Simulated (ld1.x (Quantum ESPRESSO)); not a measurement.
Ld1.x (Quantum ESPRESSO) 7.5 input:

```
 &input
   title='Lr', zed=103., rel=1, dft='WC', iswitch=3,
   config='[Rn] 5f14 6d0 7s1 7p0'
 /
 &inputp
   pseudotype=3, lpaw=.true., tm=.true., lloc=-2, rcloc=2.30,
   nlcc=.true., new_core_ps=.true.,
   which_augfun='BESSEL', rmatch_augfun=0.85
 /
8
6S  1  0   2.00   0.00  1.50  2.00  0.0
7S  2  0   1.00   0.00  1.50  2.00  0.0
6P  2  1   6.00   0.00  2.10  2.55  0.0
7P  3  1   0.00   0.00  2.10  2.55  0.0
6D  3  2   0.00   0.00  3.25  3.65  0.0
6D  3  2   0.00  -1.02  3.25  3.65  0.0
5F  4  3  14.00   0.00  1.15  1.55  0.0
5F  4  3   0.00  -1.35  1.15  1.55  0.0
 &test
   configts(1)='5f14 6s2 6p6 6d0 7s1 7p0'
 /
```

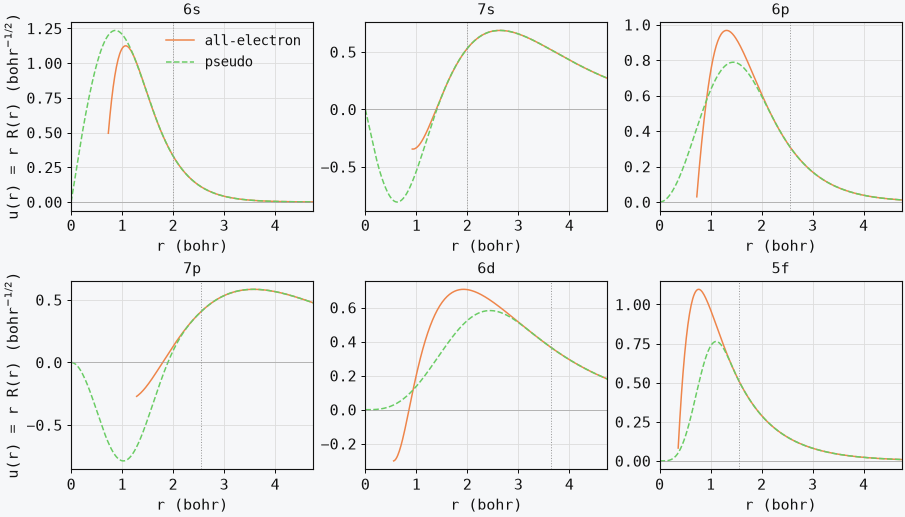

Pseudo-waves (dashed) against the all-electron radial functions (solid). Dotted lines mark the matching radii. The all-electron curves start outside the innermost oscillations, which aren't drawn.

Pseudo-waves: 6s has no node; 7s has a node at about 1.4 bohr; 6p has no node; 7p has a node at about 1.9 bohr; 6d has no node; 5f has no node. A node in 7s and 7p is allowed, since a lower shell of the same l is also in the valence.

* Cutoffs needed: 80 Ry and 140 Ry (the cutoffs, on a coarse ladder, from which the occupation-weighted sum of valence levels, in a spherical-Bessel basis at the reference potential, stays within 10 and 1 mRy of its value at 400 Ry)
* Ghost test: no ghost state below the valence levels in the s, p, d, f channels (spherical-Bessel basis up to 400 Ry, 20 bohr box)
* Configuration tests: test run stopped at test 1 of 7 (negative rho)
* Lowest eigenvalue of the overlap operator: 0.082 (s channel)

The run behind this took 1.6 s of wall time on one thread (processor not recorded).
